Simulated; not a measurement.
## Geometry relaxation of KAl3O

KAl3O (Cmmm, 5 atoms in the cell), computed with DFT PBE, scalar-relativistic, plane waves, PAW, no spin polarisation.

The structure was made by a generator, so it may or may not be a known phase. Figures and captions count atoms from 1; the log counts them from 0 in places.

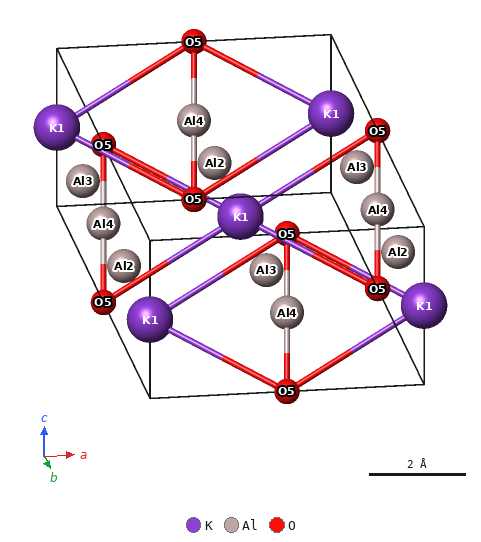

Fig. 1: The input geometry (ball-and-stick view of the cell 2 times as large as that of the calculation, set on its symmetry axes, seen at an oblique angle; atoms are numbered from 1 in the order of the input). An atom can appear more than once, as a periodic image.

Results in brief:

```json
{"quantity": "outcome", "value": "converged"}
{"quantity": "space group (tolerance 0.01 Å)", "value": "Cmmm (65)"}
{"quantity": "electrons treated", "value": "24"}
{"quantity": "free energy", "value": "−3715.9265 eV"}
{"quantity": "Fermi energy", "value": "4.261 eV"}
{"quantity": "gap on the k-point mesh", "value": "none (metallic)"}
{"quantity": "pressure", "value": "−0.02 GPa"}
{"quantity": "final volume", "value": "124.13 Å³"}
{"quantity": "largest force (length of the vector) at the end", "value": "0.005 eV/Å"}
{"quantity": "final cell", "value": "a = 6.822 Å, b = 6.822 Å, c = 3.485 Å, α = 90.00°, β = 90.00°, γ = 130.05°"}
{"quantity": "hardware", "value": "1 thread of Intel Xeon @ 2.50GHz (Skylake/Cascade Lake), 189 GiB of memory available, shared host"}
{"quantity": "wall time", "value": "38 s"}
{"quantity": "peak memory", "value": "0.43 GiB"}
```

Input file:
```yaml
crystal:
  lattice:
    - [2.8928749997, -6.2563376092, 0.0]
    - [2.8928749997, 6.2563376092, 0.0]
    - [0.0, 0.0, 3.4796791935]
  atoms:
    - { symbol: K, position: [0.0, 0.0, 0.5] }
    - { symbol: Al, position: [0.279090784, 0.720909216, 0.5] }
    - { symbol: Al, position: [0.720909216, 0.279090784, 0.5] }
    - { symbol: Al, position: [0.5, 0.5, 0.5] }
    - { symbol: O, position: [0.5, 0.5, 0.0] }
basis:
  ecutwfc: 420
kpoints:
  mp_grid: { grid: [4, 4, 6] }
hamiltonian:
  xc: pbe
scf:
  occupations: { method: gaussian, width: 0.1 }
  lower_state_search: "off"
output:
  forces: true
  stress: true
  eigenvalues: true
relax:
  adjacent_minimum: "off"
  f_tol: 0.04
  max_steps: 70
  cell: { stress_tol: 0.4 }
```

Launch command:
```bash
dft run input.yaml --threads 1 --pin off --max-ram 2560MiB --backend cpu --events-out ev --progress --plain --runs-dir out
```

Log:
```
Engine: dft, x86_64-unknown-linux-gnu
Pseudopotentials: kind: paw
Pseudopotential: K, paw, valence charge 9, recommended cutoff 420 eV (normal), K.paw
Pseudopotential: Al, paw, valence charge 3, recommended cutoff 420 eV (normal), Al.paw
Pseudopotential: O, paw, valence charge 6, recommended cutoff 420 eV (normal), O.paw
Functional definition: PBE
  parameter kappa = 0.804
  parameter beta = 0.06672455060314922
  exchange = pbe_x(kappa = kappa, mu = beta*pi^2/3)
  correlation = pbe_c(beta = beta)
Crystal: 5 atoms, lattice volume = 125.956 Å³
Basis set: ecut = 420 eV, 2447 PW (Γ), exchange–correlation on 96×96×48 points (8 copies of the dense FFT grid, shifted against one another)
Bands: 17, of which v1, the nominal top of the filled ones, is band 12 counted from 1 (11 counted from 0)
Symmetry: 8 space group operations
Space group: Cmmm (ITA 65), of the structure as read, at distance tolerance 5.0e-5 Å
k-points: 28 of 96
Non-local potential: K, projectors of the file, l = 0: 3, l = 1: 2, l = 2: 2
Non-local potential: Al, projectors of the file, l = 0: 2, l = 1: 2, l = 2: 1
Non-local potential: O, projectors of the file, l = 0: 2, l = 1: 2, l = 2: 1
PAW form: soft (Blöchl's): semilocal exchange-correlation on the pseudo side does not see the compensation charge
PAW one-centre angular grid: K, 110 points (default); XC on 64 Gauss nodes
PAW one-centre angular grid: Al, 110 points (default); XC on 64 Gauss nodes
PAW one-centre angular grid: O, 110 points (default); XC on 64 Gauss nodes
Initial density: superposition of atomic densities (neutral atoms: chi_scale 0, normalization atom), corrected by the library's trained network
Initial wavefunctions: pseudopotential atomic-orbital guess
Functional: x = pbe(κ = 0.804, μ = 0.2195149727645171), c = pbe(β = 0.06672455060314922)
SCF iter   1: F=—  HF=-3715.921693 eV  |F-HF|=—  |Δ(HF+E_count)|=         —  Δρ=3.52e-3  dr2=3.84e-2  ethr=1.77e-3  ⟨swp⟩=7.2  Hψ=2980  notcnv=0
preconditioner: auto → Kerker (q_TF=auto, 2.070 Å⁻¹)  [metal: Δε(μ)=0.083 eV  Ē_g=5.865 eV  σ=0.100 eV  W_gap=0.42  n_scr=18 (ndim 8)  ℏωp=12.4 eV  f_vac=0.000  D(μ)=0.96/eV (n_scr^D=2)]
SCF iter   2: F=—  HF=-3715.918591 eV  |F-HF|=—  |Δ(HF+E_count)|=   3.10e-3  Δρ=1.98e-3  dr2=8.24e-3  ethr=1.60e-4  ⟨swp⟩=1.3  Hψ=718  notcnv=0
SCF iter   3: F=—  HF=-3715.917895 eV  |F-HF|=—  |Δ(HF+E_count)|=   6.96e-4  Δρ=1.03e-3  dr2=4.18e-3  ethr=3.43e-5  ⟨swp⟩=2.3  Hψ=641  notcnv=0
SCF iter   4: F=—  HF=-3715.917220 eV  |F-HF|=—  |Δ(HF+E_count)|=   6.75e-4  Δρ=2.85e-4  dr2=2.23e-4  ethr=1.74e-5  ⟨swp⟩=2.0  Hψ=532  notcnv=0
SCF iter   5: F=—  HF=-3715.917217 eV  |F-HF|=—  |Δ(HF+E_count)|=   2.83e-6  Δρ=1.11e-4  dr2=3.37e-5  ethr=9.30e-7  ⟨swp⟩=2.3  Hψ=615  notcnv=0
SCF iter   6: F=—  HF=-3715.917380 eV  |F-HF|=—  |Δ(HF+E_count)|=   1.63e-4  Δρ=3.41e-5  dr2=5.41e-6  ethr=1.40e-7  ⟨swp⟩=2.1  Hψ=708  notcnv=0
SCF iter   7: F=—  HF=-3715.917380 eV  |F-HF|=—  |Δ(HF+E_count)|=   5.66e-8  Δρ=1.04e-5  dr2=4.74e-7  ethr=2.26e-8  ⟨swp⟩=2.1  Hψ=551  notcnv=0
SCF iter   8: F=-3715.917380 eV  HF=-3715.917380 eV  |F-HF|=3.97e-9  |Δ(HF+E_count)|=   3.74e-8  Δρ=3.25e-6  dr2=3.32e-8  ethr=4.17e-10  ⟨swp⟩=7.2  Hψ=2290  notcnv=0
SCF 1 converged in 8 iterations: F = -3715.917380 eV  dr2 = 3.32e-8
  greatest PAW one-centre occupation: 0.988 electrons in one spin orbital (limit 2), on the K atom at site 0 (counted from 0), in its partial waves of l = 0
relax step   1: F+E_penalty+E_count = -3715.91737998 eV  Δ(F+E_penalty+E_count) = +0.000e0 eV  max|allowed force component| = 1.289e-1 eV/Å  Δτ_max = 0.0000 Å  P = -0.169 GPa  Ω = 125.956 Å³  (8 SCF iters, dr2 threshold 1.00e-7 eV, accepted)
Crystal: 5 atoms, lattice volume = 124.050 Å³
Basis set: ecut = 420 eV, 2423 PW (Γ), exchange–correlation on 96×96×48 points (8 copies of the dense FFT grid, shifted against one another)
Initial density: handed on by an earlier stage of this run
Initial wavefunctions: those handed on with the density
iter 1 solved again at ethr=3.05e-5 eV; its pass at ethr=3.10e-3 eV (dr2=7.33e-3 eV) is discarded
SCF iter   1: F=—  HF=-3715.927156 eV  |F-HF|=—  |Δ(HF+E_count)|=         —  Δρ=1.56e-3  dr2=7.25e-3  ethr=3.05e-5  ⟨swp⟩=1.1  Hψ=3085  notcnv=0
preconditioner: auto → Kerker (q_TF=auto, 2.075 Å⁻¹)  [metal: Δε(μ)=0.003 eV  Ē_g=5.918 eV  σ=0.100 eV  W_gap=0.02  n_scr=18 (ndim 8)  ℏωp=12.5 eV  f_vac=0.000  D(μ)=1.03/eV (n_scr^D=6)]
SCF iter   2: F=—  HF=-3715.926192 eV  |F-HF|=—  |Δ(HF+E_count)|=   9.64e-4  Δρ=8.75e-4  dr2=2.12e-3  ethr=3.02e-5  ⟨swp⟩=1.6  Hψ=544  notcnv=0
SCF iter   3: F=—  HF=-3715.925860 eV  |F-HF|=—  |Δ(HF+E_count)|=   3.32e-4  Δρ=6.42e-4  dr2=1.06e-3  ethr=8.85e-6  ⟨swp⟩=2.1  Hψ=653  notcnv=0
SCF iter   4: F=—  HF=-3715.925646 eV  |F-HF|=—  |Δ(HF+E_count)|=   2.14e-4  Δρ=1.51e-4  dr2=6.71e-5  ethr=4.42e-6  ⟨swp⟩=2.0  Hψ=573  notcnv=0
SCF iter   5: F=—  HF=-3715.925788 eV  |F-HF|=—  |Δ(HF+E_count)|=   1.42e-4  Δρ=4.12e-5  dr2=6.06e-6  ethr=2.80e-7  ⟨swp⟩=2.0  Hψ=672  notcnv=0
SCF iter   6: F=—  HF=-3715.925788 eV  |F-HF|=—  |Δ(HF+E_count)|=   1.75e-7  Δρ=1.38e-5  dr2=6.26e-7  ethr=2.53e-8  ⟨swp⟩=2.2  Hψ=638  notcnv=0
SCF iter   7: F=-3715.925788 eV  HF=-3715.925788 eV  |F-HF|=5.23e-9  |Δ(HF+E_count)|=   5.11e-9  Δρ=4.71e-6  dr2=6.55e-8  ethr=2.08e-9  ⟨swp⟩=5.7  Hψ=2204  notcnv=0
SCF 2 converged in 7 iterations: F = -3715.925788 eV  dr2 = 6.55e-8
relax step   2: F+E_penalty+E_count = -3715.92578760 eV  Δ(F+E_penalty+E_count) = -8.408e-3 eV  max|allowed force component| = 5.436e-2 eV/Å  Δτ_max = 0.0522 Å  P = -0.010 GPa  Ω = 124.050 Å³  energy of the carried Pulay correction = +1.308e-3 eV  (7 SCF iters, dr2 threshold 5.00e-7 eV, accepted)
Crystal: 5 atoms, lattice volume = 124.134 Å³
iter 1 solved again at ethr=2.25e-6 eV; its pass at ethr=3.10e-3 eV (dr2=5.40e-4 eV) is discarded
SCF iter   1: F=—  HF=-3715.927622 eV  |F-HF|=—  |Δ(HF+E_count)|=         —  Δρ=4.12e-4  dr2=5.54e-4  ethr=2.25e-6  ⟨swp⟩=2.2  Hψ=3011  notcnv=0
preconditioner: auto → Kerker (q_TF=auto, 2.075 Å⁻¹)  [metal: Δε(μ)=0.086 eV  Ē_g=5.949 eV  σ=0.100 eV  W_gap=0.43  n_scr=18 (ndim 8)  ℏωp=12.5 eV  f_vac=0.000  D(μ)=0.97/eV (n_scr^D=2)]
SCF iter   2: F=—  HF=-3715.927545 eV  |F-HF|=—  |Δ(HF+E_count)|=   7.72e-5  Δρ=2.56e-4  dr2=2.31e-4  ethr=2.25e-6  ⟨swp⟩=1.0  Hψ=476  notcnv=0
SCF iter   3: F=—  HF=-3715.927661 eV  |F-HF|=—  |Δ(HF+E_count)|=   1.16e-4  Δρ=1.91e-4  dr2=5.99e-5  ethr=9.62e-7  ⟨swp⟩=2.2  Hψ=696  notcnv=0
SCF iter   4: F=—  HF=-3715.927650 eV  |F-HF|=—  |Δ(HF+E_count)|=   1.13e-5  Δρ=5.50e-5  dr2=8.83e-6  ethr=2.49e-7  ⟨swp⟩=2.0  Hψ=711  notcnv=0
SCF iter   5: F=—  HF=-3715.927648 eV  |F-HF|=—  |Δ(HF+E_count)|=   1.49e-6  Δρ=1.81e-5  dr2=1.08e-6  ethr=3.68e-8  ⟨swp⟩=2.9  Hψ=778  notcnv=0
SCF iter   6: F=-3715.927648 eV  HF=-3715.927648 eV  |F-HF|=1.63e-8  |Δ(HF+E_count)|=   7.46e-8  Δρ=5.15e-6  dr2=9.61e-8  ethr=1.97e-9  ⟨swp⟩=5.5  Hψ=2210  notcnv=0
SCF 3 converged in 6 iterations: F = -3715.927648 eV  dr2 = 9.61e-8
relax step   3: F+E_penalty+E_count = -3715.92764821 eV  Δ(F+E_penalty+E_count) = -1.861e-3 eV  max|allowed force component| = 5.220e-3 eV/Å  Δτ_max = 0.0139 Å  P = -0.004 GPa  Ω = 124.134 Å³  energy of the carried Pulay correction = +1.250e-3 eV  (6 SCF iters, dr2 threshold 4.73e-7 eV, accepted)
Initial wavefunctions: pseudopotential atomic-orbital guess (no wavefunctions were taken with the density)
iter 1 solved again at ethr=1.06e-6 eV; its pass at ethr=3.10e-3 eV (dr2=2.55e-4 eV) is discarded
SCF iter   1: F=—  HF=-3715.926290 eV  |F-HF|=—  |Δ(HF+E_count)|=         —  Δρ=5.29e-5  dr2=6.70e-7  ethr=1.06e-6  ⟨swp⟩=2.5  Hψ=4044  notcnv=0
eigensolver tolerance schedule: the retry pair's looser diagonalisation over-reported the residual by 378.75 of it (diagonalisation noise at 0.15 of the residual, at the tolerance the schedule requests for it); recorded, not acted on — ethr = c·dr2/N_el stays at c = 1.0e-1
preconditioner: auto → Kerker (q_TF=auto, 2.075 Å⁻¹)  [metal: Δε(μ)=0.078 eV  Ē_g=5.943 eV  σ=0.100 eV  W_gap=0.40  n_scr=18 (ndim 8)  ℏωp=12.5 eV  f_vac=0.000  D(μ)=0.98/eV (n_scr^D=2)]
SCF iter   2: F=—  HF=-3715.926460 eV  |F-HF|=—  |Δ(HF+E_count)|=   1.70e-4  Δρ=2.59e-5  dr2=1.91e-7  ethr=2.79e-9  ⟨swp⟩=2.1  Hψ=821  notcnv=0
SCF iter   3: F=—  HF=-3715.926460 eV  |F-HF|=—  |Δ(HF+E_count)|=   6.11e-7  Δρ=1.04e-5  dr2=4.25e-8  ethr=7.97e-10  ⟨swp⟩=2.2  Hψ=619  notcnv=0
SCF iter   4: F=—  HF=-3715.926460 eV  |F-HF|=—  |Δ(HF+E_count)|=   1.03e-7  Δρ=2.01e-6  dr2=1.02e-8  ethr=1.77e-10  ⟨swp⟩=2.0  Hψ=749  notcnv=0
SCF iter   5: F=—  HF=-3715.926460 eV  |F-HF|=—  |Δ(HF+E_count)|=  3.98e-10  Δρ=1.22e-6  dr2=4.31e-9  ethr=1.33e-11  ⟨swp⟩=4.8  Hψ=1886  notcnv=0
SCF iter   6: F=-3715.926460 eV  HF=-3715.926460 eV  |F-HF|=1.25e-10  |Δ(HF+E_count)|=  3.38e-10  Δρ=2.43e-7  dr2=2.52e-10  ethr=1.33e-11  ⟨swp⟩=4.1  Hψ=1568  notcnv=0
SCF 4 converged in 6 iterations: F = -3715.926460 eV  dr2 = 2.52e-10
relax step   4: F+E_penalty+E_count = -3715.92646030 eV  Δ(F+E_penalty+E_count) = +1.188e-3 eV  max|allowed force component| = 5.236e-3 eV/Å  Δτ_max = 0.0000 Å  P = -0.021 GPa  Ω = 124.134 Å³  stress off target by 2.20e-1 GPa  SCF on the basis re-selected at this cell (its energy is not comparable with the rows above)  (6 SCF iters)
```

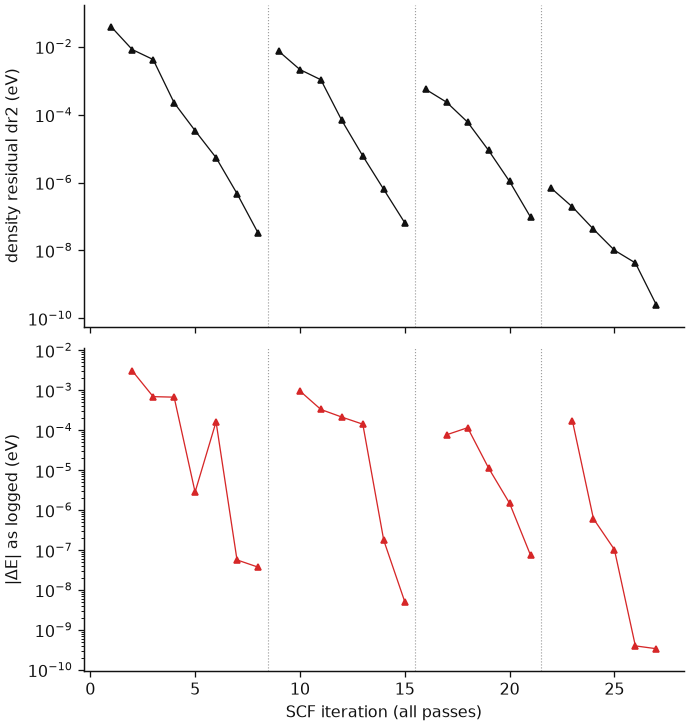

Fig. 2: Convergence of the self-consistent field: density residual dr2 and size of the energy change against the SCF iteration. The dotted lines part the SCF passes of the relaxation: geometry steps, rejected trials and re-solves on a re-selected basis. The passes take 8, 7, 6 and 6 iterations.

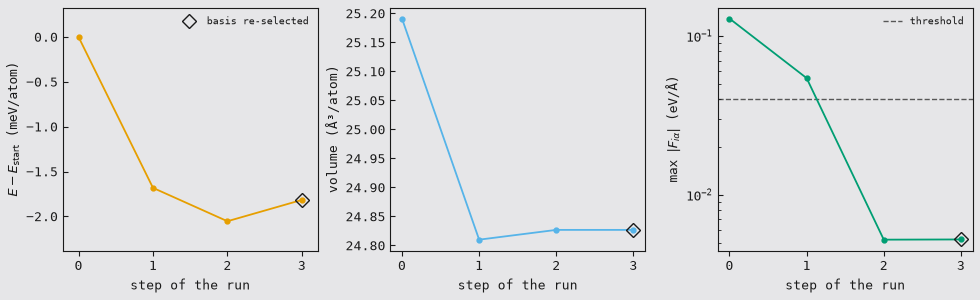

Fig. 3: Progress of the relaxation, step by step (the first geometry is step 0 here and step 1 in the log).

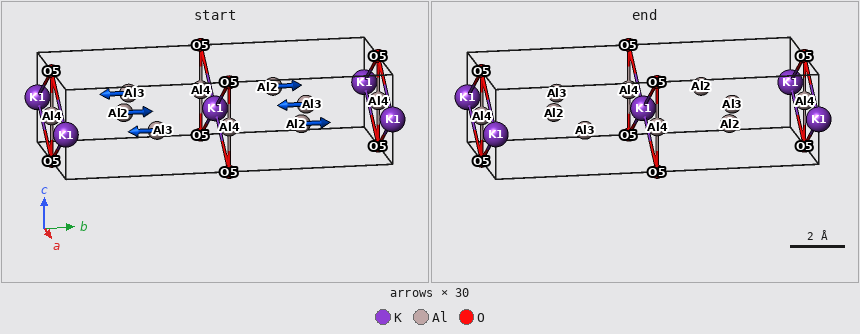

Fig. 4: Before (left) and after (right) the relaxation, at one scale (ball-and-stick view of the cell 2 times as large as that of the calculation, set on its symmetry axes, seen slightly off an axis). The blue arrows give the displacements (without the part carried along by the change of the cell), magnified 30 times. Over 2 geometry steps the energy falls by 2.1 meV per atom. Largest force component: 0.13 eV/Å at the start, 0.0052 eV/Å at the end. The pressure goes from −0.17 to −0.02 GPa. The largest moves relative to the cell, 0.038 Å, are those of Al2 and Al3. K and O stay in place. Cell: a 5.786 → 5.760 Å (−0.4 %), b 12.513 → 12.368 Å (−1.2 %), c 3.480 → 3.485 Å (+0.1 %). Volume −1.4 %. Distances before and after: K1–O5 3.376 → 3.366 Å. The space group stays Cmmm (No. 65). A last SCF at the same geometry on a re-selected plane-wave basis shifts the energy by +0.2 meV per atom. (Atoms are counted from 1 in the order of the input.)

```
basis re-selected at this cell: Δ(F+E_penalty+E_count) = +1.188e-3 eV, ΔP = -0.017 GPa vs the last step (what re-selecting the basis moved, of the pressure what is left beyond the Pulay correction that the steps carried, after the strain that the cell walked since its last selection, with what the two solves' SCF thresholds leave and, on support functions, any second-order correction that the steps lacked; it is no measure of the basis error at this ecutwfc). This SCF's stress stands 2.20e-1 GPa from its target on what of the cell is left free (relax.cell.stress_tol is 4.00e-1 GPa) and its largest allowed force component is 5.24e-3 eV/Å (relax.f_tol is 4.00e-2 eV/Å): within both
SCF converged after 6 iterations
Free energy (F): -3715.926460 eV
Harris-Foulkes:  -3715.926460 eV  (|F-HF|=1.25e-10)
Internal energy: -3715.921544 eV  (E = F + TS)
E sigma→0 (E₀):  -3715.924002 eV
Entropy (-TS):   -0.004916 eV (-0.983 meV/atom)
Fermi energy:    4.261262 eV
--- Per-component energies (eV) ---
  E_band       = -146.886884
  E_kinetic    = 491.116801
  E_local      = -1359.788149  (includes V_loc(G=0)·N_el)
  E_nonlocal   = 93.131747
  E_hartree    = 521.728938
  E_xc         = -323.152027
  E_vxc        = -339.170258  (∫ρ·V_xc dr)
  E_paw        = -2341.844283  (= ΣΔE_a)
  E_vpaw       = -75.637697  (= ΣTr[D̂ρ^β])
  E_aug_tail   = 0.002429  (compensation charges beyond the density's cutoff)
  E_ewald      = -797.116999
  E_smearing   = -0.004916  (= −TS)
  E_closure    = -0.000000  (closes the sum)
  Σ components = -3715.926460   (vs F -3715.926460, Δ=0.00e0)
--- Forces (eV/Å), atoms counted from 1 ---
  atom   1  K     -0.00000000     0.00000000     0.00000000
  atom   2  Al    -0.00000000    -0.00523596    -0.00000000
  atom   3  Al     0.00000000     0.00523596     0.00000000
  atom   4  Al     0.00000000     0.00000000     0.00000000
  atom   5  O      0.00000000     0.00000000     0.00000000
  max |Σ_I F_I| component: 1.39e-17 eV/Å
--- Stress (GPa, compression-positive) ---
       -0.219693       0.000000       0.000000
        0.000000      -0.017622      -0.000000
        0.000000      -0.000000       0.175721
  P = ⅓ Tr σ = -0.0205 GPa (-0.205 kbar)
--- Band table (eV; the first three rows and the last of 28) ---
  k-point 0: bands = ["-27.6151", "-15.3064", "-11.3262", "-11.0167", "-10.9003", "-2.2875", "-2.1536", "-1.1657", "-0.5327", "2.4498", "2.4650", "2.4981", "3.9544", "5.7817", "6.8133", "7.8926", "8.8780"]
  k-point 1: bands = ["-27.6023", "-15.2366", "-11.3069", "-11.0279", "-10.9999", "-2.9259", "-1.7322", "-0.9517", "-0.4636", "2.5882", "2.7544", "3.0977", "3.9730", "6.1432", "6.5083", "6.6775", "8.5519"]
  k-point 2: bands = ["-27.5765", "-15.0912", "-11.2725", "-11.2680", "-10.9661", "-3.7859", "-0.8866", "-0.4049", "-0.3143", "2.5961", "3.4211", "3.8003", "4.3232", "4.3557", "6.2676", "7.1848", "7.3685"]
  k-point 27: bands = ["-27.5635", "-15.0154", "-11.3898", "-11.2486", "-10.9514", "-4.1123", "-0.3988", "-0.2381", "-0.1257", "2.9182", "2.9270", "3.8446", "4.5302", "5.2506", "5.6476", "7.0444", "7.1564"]
--- Relaxed structure (3 steps of the walk, 3 accepted, 1 SCFs on fresh bases) ---
  F+E_penalty+E_count = -3715.92646030 eV   max|allowed force component| = 5.236e-3 eV/Å   (the final SCF, on the basis selected at the relaxed cell)
  cell:  # Å, volume = 124.1344 Å³
    - [2.880132931224461, -6.183896459376951, 3.50249232902976e-18]
    - [2.880132931224461, 6.183896459376951, -3.502492329029757e-18]
    - [1.554173995139371e-33, -1.9480326101322137e-18, 3.4848772162067765]
  atoms:
    - { symbol: K, position: [-1.1090983794901863e-19, 1.1090983794901866e-19, 0.49999999999999994] }
    - { symbol: Al, position: [0.27603341533824033, 0.7239665846617597, 0.49999999999999994] }
    - { symbol: Al, position: [0.7239665846617597, 0.27603341533824033, 0.49999999999999994] }
    - { symbol: Al, position: [0.5, 0.5, 0.49999999999999994] }
    - { symbol: O, position: [0.5, 0.5, -4.7137145952518137e-35] }
```

Trajectory as extended XYZ (Å, eV, eV/Å), 4 frames, from step=1 to step=4:
```
5
Lattice="2.8929 -6.2563 0.0000 2.8929 6.2563 0.0000 0.0000 0.0000 3.4797" Properties=species:S:1:pos:R:3:forces:R:3 step=1 energy=-3715.91738 pressure_GPa=-0.17
K     0.0000    0.0000    1.7398    0.0000   0.0000   0.0000
Al    2.8929    2.7642    1.7398    0.0000   0.1289   0.0000
Al    2.8929   -2.7642    1.7398    0.0000  -0.1289   0.0000
Al    2.8929    0.0000    1.7398    0.0000   0.0000   0.0000
O     2.8929    0.0000    0.0000    0.0000   0.0000   0.0000
5
Lattice="2.8892 -6.1629 0.0000 2.8892 6.1629 0.0000 0.0000 0.0000 3.4834" Properties=species:S:1:pos:R:3:forces:R:3 step=2 energy=-3715.92579 pressure_GPa=-0.01
K     0.0000    0.0000    1.7417    0.0000   0.0000   0.0000
Al    2.8892    2.7743    1.7417    0.0000  -0.0544   0.0000
Al    2.8892   -2.7743    1.7417    0.0000   0.0544   0.0000
Al    2.8892    0.0000    1.7417    0.0000   0.0000   0.0000
O     2.8892    0.0000    0.0000    0.0000   0.0000   0.0000
5
Lattice="2.8801 -6.1839 0.0000 2.8801 6.1839 0.0000 0.0000 0.0000 3.4849" Properties=species:S:1:pos:R:3:forces:R:3 step=3 energy=-3715.92765 pressure_GPa=-0.00
K     0.0000    0.0000    1.7424    0.0000   0.0000   0.0000
Al    2.8801    2.7700    1.7424    0.0000  -0.0052   0.0000
Al    2.8801   -2.7700    1.7424    0.0000   0.0052   0.0000
Al    2.8801    0.0000    1.7424    0.0000   0.0000   0.0000
O     2.8801    0.0000    0.0000    0.0000   0.0000   0.0000
5
Lattice="2.8801 -6.1839 0.0000 2.8801 6.1839 0.0000 0.0000 0.0000 3.4849" Properties=species:S:1:pos:R:3:forces:R:3 step=4 energy=-3715.92646 pressure_GPa=-0.02
K     0.0000    0.0000    1.7424    0.0000   0.0000   0.0000
Al    2.8801    2.7700    1.7424    0.0000  -0.0052   0.0000
Al    2.8801   -2.7700    1.7424    0.0000   0.0052   0.0000
Al    2.8801    0.0000    1.7424    0.0000   0.0000   0.0000
O     2.8801    0.0000    0.0000    0.0000   0.0000   0.0000
```
